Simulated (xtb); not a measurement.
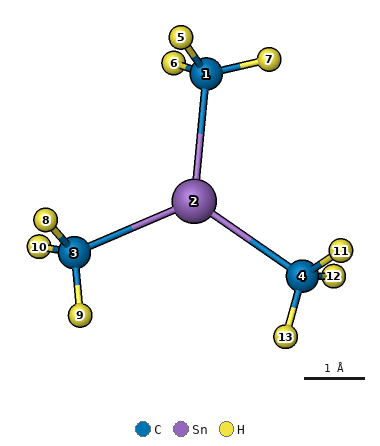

Figure 1. The input geometry (ball-and-stick view, seen at a tilt; atoms are numbered from 1 in the order of the input). Sticks mark near contacts.

## Run report: C$_{3}$H$_{9}$Sn (charge +1), energy and gradient calculation

C$_{3}$H$_{9}$Sn, charge +1, multiplicity 3, SMILES [CH3][Sn+]([CH3])[CH3], computed with GFN2-xTB (xtb 6.7.1).

The geometry is that of the parent species in another charge or spin state. The geometry comes from this level: GFN2-xTB.

The input (mol.xyz)
```
13
C3H9Sn
C     -0.63028000     1.92838000    -0.86501000
Sn     0.00326000    -0.00852000     0.00416000
C      1.44814000    -0.04350000     1.68392000
C     -0.81680000    -1.89478000    -0.81734000
H      0.24741000     2.45062000    -1.24698000
H     -1.09702000     2.53176000    -0.08590000
H     -1.33972000     1.74982000    -1.67409000
H      2.37091000     0.44369000     1.36744000
H      1.64981000    -1.07623000     1.97091000
H      1.02325000     0.50234000     2.52688000
H     -0.55637000    -1.95937000    -1.87439000
H     -1.90226000    -1.87944000    -0.71357000
H     -0.40034000    -2.74476000    -0.27603000
```

Launched with:
```bash
xtb mol.xyz -c 1 -u 2 --grad > mol.out
```

Log
```
* xtb version 6.7.1
   ID    Z sym.   atoms
    1    6 C      1, 3, 4
    2   50 Sn     2
    3    1 H      5-13

           -------------------------------------------------
          |                Calculation Setup                |
           -------------------------------------------------

          program call               : xtb mol.xyz -c 1 -u 2 --grad
          coordinate file            : mol.xyz
          omp threads                :                     1

           -------------------------------------------------
          |                 G F N 2 - x T B                 |
           -------------------------------------------------

      * Hamiltonian:
        H0-scaling (s, p, d)           1.850000    2.230000    2.230000
        zeta-weighting                 0.500000
      * Dispersion:
        s8                             2.700000
        a1                             0.520000
        a2                             5.000000
        s9                             5.000000
      * Repulsion:
        kExp                           1.500000    1.000000
        rExp                           1.000000
      * Coulomb:
        alpha                          2.000000
        third order                    shell-resolved
        anisotropic                    true
        a3                             3.000000
        a5                             4.000000
        cn-shift                       1.200000
        cn-exp                         4.000000
        max-rad                        5.000000

          ...................................................
          :                      SETUP                      :
          :.................................................:
          :  # basis functions                  31          :
          :  # atomic orbitals                  30          :
          :  # shells                           18          :
          :  # electrons                        24          :
          :  max. iterations                   250          :
          :  Hamiltonian                  GFN2-xTB          :
          :  restarted?                      false          :
          :  GBSA solvation                  false          :
          :  PC potential                    false          :
          :  electronic temp.          300.0000000     K    :
          :  accuracy                    1.0000000          :
          :  -> integral cutoff          0.2500000E+02      :
          :  -> integral neglect         0.1000000E-07      :
          :  -> SCF convergence          0.1000000E-05 Eh   :
          :  -> wf. convergence          0.1000000E-03 e    :
          :  Broyden damping             0.4000000          :
          :  net charge                          1          :
          :  unpaired electrons                  2          :
          ...................................................

 iter      E             dE          RMSdq      gap      omega  full diag
   1    -11.2849025 -0.112849E+02  0.189E+01    1.73       0.0  T
   2    -10.7825999  0.502303E+00  0.229E+01    5.20       1.0  T
   3    -12.4527885 -0.167019E+01  0.390E+00    1.64       1.0  T
   4    -12.5930498 -0.140261E+00  0.340E+00    1.08       1.0  T
   5    -12.6084201 -0.153703E-01  0.456E+00    0.83       1.0  T
   6    -12.5950798  0.133403E-01  0.360E+00    0.89       1.0  T
   7    -12.5678699  0.272099E-01  0.271E+00    1.29       1.0  T
   8    -12.6227770 -0.549071E-01  0.371E+00    1.42       1.0  T
   9    -12.6355280 -0.127509E-01  0.294E+00    1.37       1.0  T
  10    -12.6403610 -0.483300E-02  0.241E+00    1.36       1.0  T
  11    -12.6541425 -0.137816E-01  0.520E-01    1.25       1.0  T
  12    -12.6544865 -0.343950E-03  0.465E-01    1.25       1.0  T
  13    -12.6542074  0.279107E-03  0.497E-01    1.30       1.0  T
  14    -12.6556260 -0.141865E-02  0.101E-01    1.29       1.0  T
  15    -12.6556448 -0.187821E-04  0.663E-02    1.29       1.0  T
  16    -12.6556719 -0.271127E-04  0.285E-02    1.29       1.0  T
  17    -12.6556711  0.795734E-06  0.268E-02    1.29       1.0  T
  18    -12.6556741 -0.298927E-05  0.550E-03    1.29       5.0  T
  19    -12.6556742 -0.109452E-06  0.214E-03    1.29      12.9  T
  20    -12.6556743 -0.222518E-07  0.765E-04    1.29      36.3  T
  21    -12.6556743 -0.202885E-08  0.231E-04    1.29     120.1  T

   *** convergence criteria satisfied after 21 iterations ***

         #    Occupation            Energy/Eh            Energy/eV
      -------------------------------------------------------------
         1        2.0000           -1.0226062             -27.8265
       ...           ...                  ...                  ...
         7        2.0000           -0.6425354             -17.4843
         8        2.0000           -0.6411080             -17.4454
         9        2.0000           -0.6399089             -17.4128
        10        2.0000           -0.6376130             -17.3503
        11        1.5066           -0.5835706             -15.8798
        12        1.4934           -0.5835202             -15.8784
        13        1.0000           -0.4508017             -12.2669 (HOMO)
        14                         -0.4033241             -10.9750 (LUMO)
        15                         -0.2601471              -7.0790
        16                         -0.2549414              -6.9373
        17                         -0.2497998              -6.7974
        18                         -0.2447929              -6.6612
       ...                                ...                  ...
        30                          0.4316214              11.7450
      -------------------------------------------------------------
                  HL-Gap            0.0474777 Eh            1.2919 eV
             Fermi-level           -0.5053041 Eh          -13.7500 eV

 transition dipole moment (au) for excitation:          12          13
     X       Y       Z
  -0.9888  -1.7071  -1.0300  total (au/Debye):    2.226   5.657
 dE (eV)             :    3.611
 oscillator strength :  0.61977E+00

 SCC (total)                   0 d,  0 h,  0 min,  0.012 sec
 SCC setup                      ...        0 min,  0.000 sec (  0.772%)
 Dispersion                     ...        0 min,  0.000 sec (  0.711%)
 classical contributions        ...        0 min,  0.000 sec (  0.112%)
 integral evaluation            ...        0 min,  0.001 sec (  8.104%)
 iterations                     ...        0 min,  0.007 sec ( 60.063%)
 molecular gradient             ...        0 min,  0.002 sec ( 18.452%)
 printout                       ...        0 min,  0.001 sec ( 11.646%)

         :::::::::::::::::::::::::::::::::::::::::::::::::::::
         ::                     SUMMARY                     ::
         :::::::::::::::::::::::::::::::::::::::::::::::::::::
         :: total energy             -12.495276152226 Eh    ::
         :: gradient norm              0.092042215140 Eh/a0 ::
         :: HOMO-LUMO gap              1.291932881503 eV    ::
         ::.................................................::
         :: SCC energy               -12.655652457935 Eh    ::
         :: -> isotropic ES            0.059637003791 Eh    ::
         :: -> anisotropic ES         -0.013451487965 Eh    ::
         :: -> anisotropic XC          0.009698111414 Eh    ::
         :: -> dispersion             -0.005306739962 Eh    ::
         :: repulsion energy           0.160376305709 Eh    ::
         :: add. restraining           0.000000000000 Eh    ::
         :: total charge               1.000000000000 e     ::
         :::::::::::::::::::::::::::::::::::::::::::::::::::::

           -------------------------------------------------
          |                Property Printout                |
           -------------------------------------------------

    * Orbital Energies and Occupations

         #    Occupation            Energy/Eh            Energy/eV
      -------------------------------------------------------------
         1        2.0000           -1.0226062             -27.8265
         2        2.0000           -0.7506903             -20.4273
         3        2.0000           -0.7505031             -20.4222
         4        2.0000           -0.7394229             -20.1207
         5        2.0000           -0.6450761             -17.5534
         6        2.0000           -0.6441893             -17.5293
         7        2.0000           -0.6425354             -17.4843
         8        2.0000           -0.6411080             -17.4454
         9        2.0000           -0.6399089             -17.4128
        10        2.0000           -0.6376130             -17.3503
        11        1.5066           -0.5835706             -15.8798
        12        1.4934           -0.5835202             -15.8784
        13        1.0000           -0.4508017             -12.2669 (HOMO)
        14                         -0.4033241             -10.9750 (LUMO)
        15                         -0.2601471              -7.0790
        16                         -0.2549414              -6.9373
        17                         -0.2497998              -6.7974
        18                         -0.2447929              -6.6612
        19                         -0.1998104              -5.4371
        20                         -0.0467440              -1.2720
        21                         -0.0336291              -0.9151
        22                          0.0129538               0.3525
        23                          0.0240570               0.6546
        24                          0.0456641               1.2426
       ...                                ...                  ...
        30                          0.4316214              11.7450
      -------------------------------------------------------------
                  HL-Gap            0.0474777 Eh            1.2919 eV
             Fermi-level           -0.5053041 Eh          -13.7500 eV

     #   Z          covCN         q      C6AA      α(0)
     1   6          3.640    -0.188    24.600     7.132
     2  50          2.604     0.485   373.014    38.309
     3   6          3.640    -0.188    24.607     7.134
     4   6          3.641    -0.188    24.603     7.133
     5   1          0.925     0.118     1.628     1.995
     6   1          0.925     0.118     1.627     1.995
     7   1          0.925     0.124     1.583     1.968
     8   1          0.925     0.119     1.625     1.994
     9   1          0.925     0.123     1.592     1.973
    10   1          0.925     0.118     1.627     1.994
    11   1          0.925     0.118     1.628     1.995
    12   1          0.925     0.118     1.628     1.996
    13   1          0.925     0.122     1.595     1.975

 Mol. C6AA /au·bohr⁶  :       2049.325455
 Mol. C8AA /au·bohr⁸  :     111290.810179
 Mol. α(0) /au        :         77.592268

Wiberg/Mayer (AO) data.
largest (>0.10) Wiberg bond orders for each atom

 ---------------------------------------------------------------------------
     #   Z sym  total        # sym  WBO       # sym  WBO       # sym  WBO
 ---------------------------------------------------------------------------
     1   6      3.481 --     5      0.922     6      0.922     7      0.919
                             2      0.639
     2  50      2.389 --     1      0.639     3      0.632     4      0.626
     3   6      3.475 --    10      0.921     8      0.921     9      0.919
                             2      0.632
     4   6      3.469 --    12      0.921    11      0.921    13      0.920
                             2      0.626
     5   1      0.979 --     1      0.922
     6   1      0.979 --     1      0.922
     7   1      0.974 --     1      0.919
     8   1      0.979 --     3      0.921
     9   1      0.975 --     3      0.919
    10   1      0.979 --     3      0.921
    11   1      0.979 --     4      0.921
    12   1      0.979 --     4      0.921
    13   1      0.975 --     4      0.920
 ---------------------------------------------------------------------------

Topologies differ in total number of bonds
Writing topology from bond orders to xtbtopo.mol

molecular dipole:
                 x           y           z       tot (Debye)
 q only:       -0.000      -0.010       0.000
   full:       -0.000      -0.018       0.001       0.046
molecular quadrupole (traceless):
                xx          xy          yy          xz          yz          zz
 q only:       -2.433       0.298       3.335       5.103      -0.357      -0.902
  q+dip:       -2.832       0.369       3.883       5.941      -0.390      -1.051
   full:       -1.550       0.209       2.126       3.251      -0.206      -0.575

           -------------------------------------------------
          | TOTAL ENERGY              -12.495276152226 Eh   |
          | GRADIENT NORM               0.092042215140 Eh/α |
          | HOMO-LUMO GAP               1.291932881503 eV   |
           -------------------------------------------------

------------------------------------------------------------------------
------------------------------------------------------------------------
 total:
 *  cpu-time:     0 d,  0 h,  0 min,  0.022 sec
 * ratio c/w:     0.988 speedup
 SCF:
 *  cpu-time:     0 d,  0 h,  0 min,  0.012 sec
 * ratio c/w:     0.987 speedup
```

Standard error
```
normal termination of xtb
```

Results in brief

- outcome: converged
- electrons treated: 24
- total energy: −12.495276 hartree
- dispersion energy: −0.005307 hartree
- basis functions: 31
- largest force: 2.764 eV/Å
- hardware: 1 thread of Arm Neoverse N1, 98 GiB of memory available, shared host
- peak memory: 0.071 GiB
